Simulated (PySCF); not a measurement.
```yaml
atoms:
  - { symbol: O, position_ang: [-0.7828, 1.8969, -1.6863] }
  - { symbol: C, position_ang: [-1.4278, 0.9396, -2.0111] }
  - { symbol: C, position_ang: [-1.0832, -0.4939, -1.7358] }
  - { symbol: C, position_ang: [0.1234, -0.6495, -0.8111] }
  - { symbol: C, position_ang: [-0.2139, -0.2806, 0.6315] }
  - { symbol: Si, position_ang: [1.3348, -0.1204, 1.7281] }
  - { symbol: O, position_ang: [2.3934, 0.9168, 1.0632] }
  - { symbol: H, position_ang: [-2.3715, 1.0596, -2.5829] }
  - { symbol: H, position_ang: [-1.9659, -0.9856, -1.3176] }
  - { symbol: H, position_ang: [-0.8912, -0.9599, -2.7078] }
  - { symbol: H, position_ang: [0.9210, -0.0018, -1.1801] }
  - { symbol: H, position_ang: [0.4851, -1.6785, -0.8504] }
  - { symbol: H, position_ang: [-0.9051, -1.0191, 1.0389] }
  - { symbol: H, position_ang: [-0.7467, 0.6729, 0.6306] }
  - { symbol: H, position_ang: [0.9136, 0.3405, 3.0537] }
  - { symbol: H, position_ang: [2.1060, -1.3561, 1.7748] }
  - { symbol: H, position_ang: [2.1037, 1.7311, 0.6583] }
```

Geometry: GFN2-xTB.

Level of theory: PBE0/pcSseg-1, SCF density, gas phase, non-relativistic (PySCF 2.14.0).

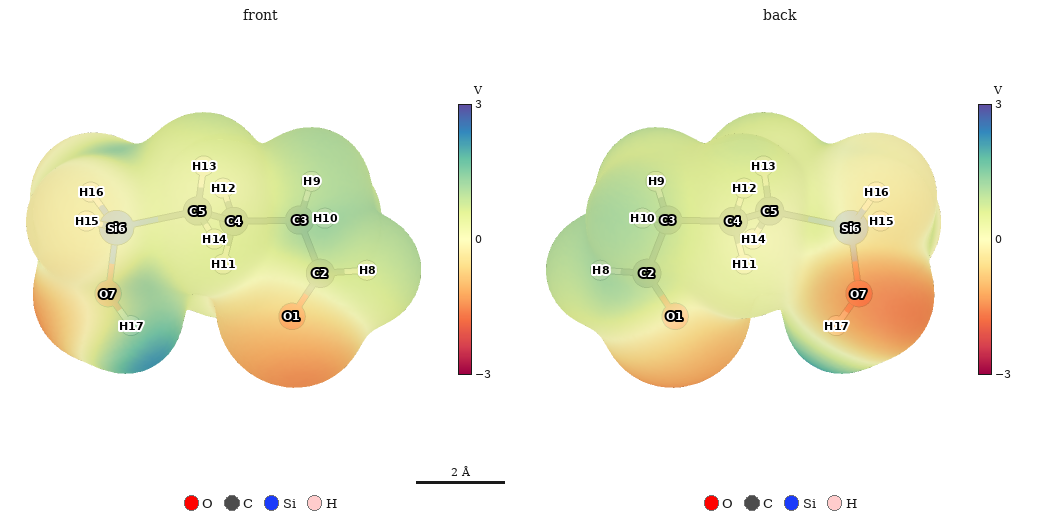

C4H10O2Si. The electrostatic potential painted on the density surface at 0.002 e/bohr³, seen from the front and from behind; red is negative and blue positive.

Question: Where is the surface potential most negative and most positive?

Answer: The most negative region (about −1.6 V, or −37 kcal/mol for a unit charge) lies over O7, the most positive (about +2.1 V, or +48 kcal/mol for a unit charge) over H17. O7 is a likely acceptor of a hydrogen bond.

Question: What dipole moment does the calculation give?

Answer: Its dipole moment is 3.13 D.

The PBE0/pcSseg-1 NMR shielding run behind this (17 atoms in its input) took 61 s of wall time on one thread of Arm Neoverse N1, with a peak memory of 0.81 GiB. The host was shared with other jobs, which can slow a run.
